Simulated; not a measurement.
# C2H7FO2Si2: what the fields show

```yaml
atoms:
  - { symbol: O, position_ang: [-1.6581, -2.0858, -0.9247] }
  - { symbol: C, position_ang: [-0.6506, -2.7155, -0.6439] }
  - { symbol: O, position_ang: [0.5666, -2.1663, -0.4556] }
  - { symbol: Si, position_ang: [0.6268, -0.4468, -0.6801] }
  - { symbol: F, position_ang: [2.2068, -0.1575, -0.4563] }
  - { symbol: C, position_ang: [-0.3527, 0.4727, 0.6035] }
  - { symbol: Si, position_ang: [0.1980, 2.2824, 0.7910] }
  - { symbol: H, position_ang: [-0.6149, -3.8166, -0.5116] }
  - { symbol: H, position_ang: [0.2904, -0.1194, -2.0945] }
  - { symbol: H, position_ang: [-1.4174, 0.4241, 0.3145] }
  - { symbol: H, position_ang: [-0.2528, -0.0388, 1.5783] }
  - { symbol: H, position_ang: [0.4252, 2.8940, -0.5608] }
  - { symbol: H, position_ang: [-0.8545, 3.0830, 1.4994] }
  - { symbol: H, position_ang: [1.4744, 2.3612, 1.5697] }
```

Theory: RKS PBE-D4/6-31G*.

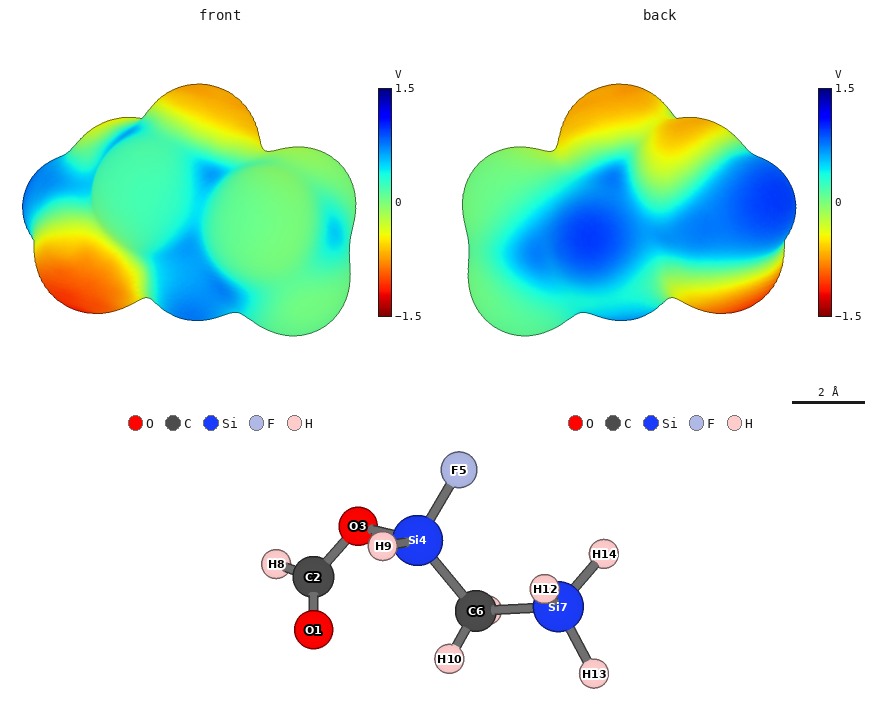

Figure 1. The molecular electrostatic potential painted on the density surface at 0.001 e/bohr³, seen from the front and from behind; red is negative and blue positive. The bare structure is drawn below in the same view.

Which sites attract a positive test charge, and which a negative one?

Answer. A positive charge is drawn to the negative regions and a negative charge to the positive ones. The most negative region (about −1.1 V) lies over O1, the most positive (about +0.9 V) over H8 and H11. O1 is a likely acceptor of a hydrogen bond.

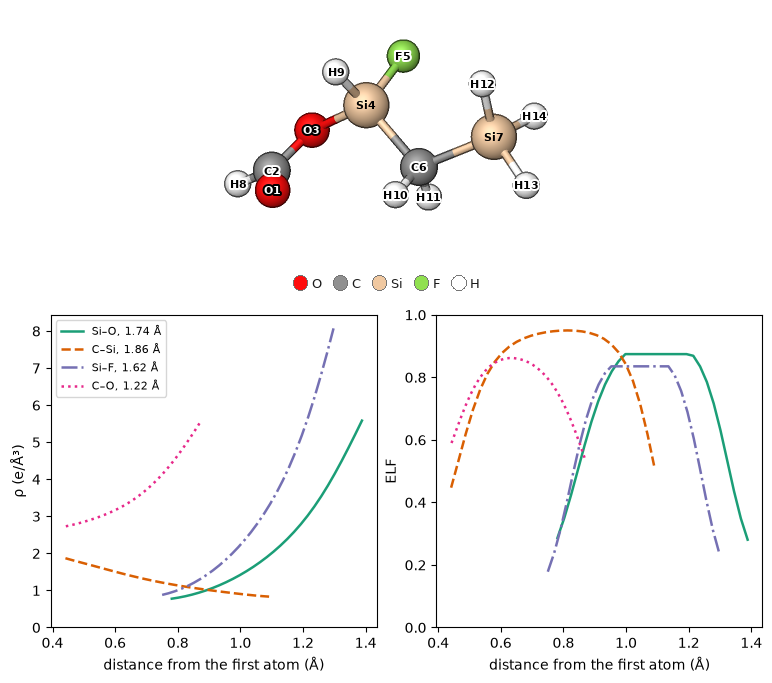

Figure 2. Total electron density and electron localisation function along straight lines between neighbouring atoms. The curves leave out the atomic cores. The structure is drawn too.

What can be read from the curves?

Answer. Si–O (1.74 Å): the density is about 0.94 e/Å³ at the midpoint; the ELF peaks at about 0.85 between the atoms: a shared but strongly polarised pair.
C–Si (1.86 Å): ρ is about 0.98 e/Å³ halfway; the ELF peaks at about 0.95 between the atoms; a covalent bond.
Si–F (1.62 Å): the density is about 1 e/Å³ at the midpoint; the ELF peaks at about 0.85 in the valence shell of F, 0.7 Å from its nucleus, and is about 0.40 at the midpoint.
C–O (1.22 Å): ρ is about 3.2 e/Å³ halfway; the ELF peaks at about 0.85 between the atoms: a short, multiple covalent bond.

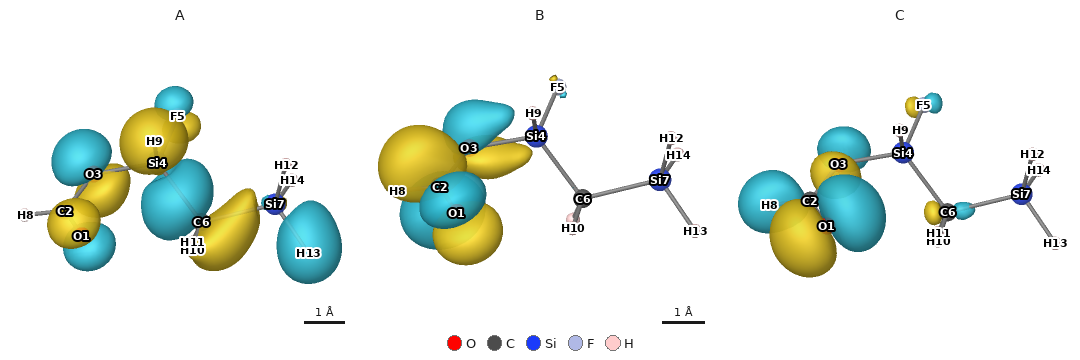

Figure 3. Three frontier orbitals at ±0.1 Å⁻³ᐟ² (yellow and cyan are the two phases), in no order.

Which picture is the HOMO−1, the HOMO and the LUMO?

Answer. A is the HOMO−1 (−7.52 eV). It lies mainly on C6 (about 20 %), O3 (about 20 %), Si4 (about 15 %), Si7 (about 10 %), O1 (about 10 %) and H13 (about 10 %). C is the HOMO (−6.72 eV). Its weight (Hirshfeld) is mainly on O1 (about 70 %), C2 (about 10 %) and O3 (about 10 %); largely a lone pair of O1. B is the LUMO (−1.44 eV). It lies mainly on C2 (about 45 %), O1 (about 30 %) and O3 (about 15 %); π-antibonding (π*) across C2–O1.

What is the HOMO–LUMO gap?

Answer. 5.28 eV between the orbital energies.

The PBE-D4/6-31G* relaxation behind this (14 atoms in its input) took 47 s of wall time on 2 threads of Intel Xeon 6975P-C (Granite Rapids), with a peak memory of 0.2 GiB. Launch command: `dft run input.yaml --threads 2 --pin off --max-ram 3072MiB --backend cpu --events-out ev --progress --plain --runs-dir out`. The host was shared, and the program was a development build.
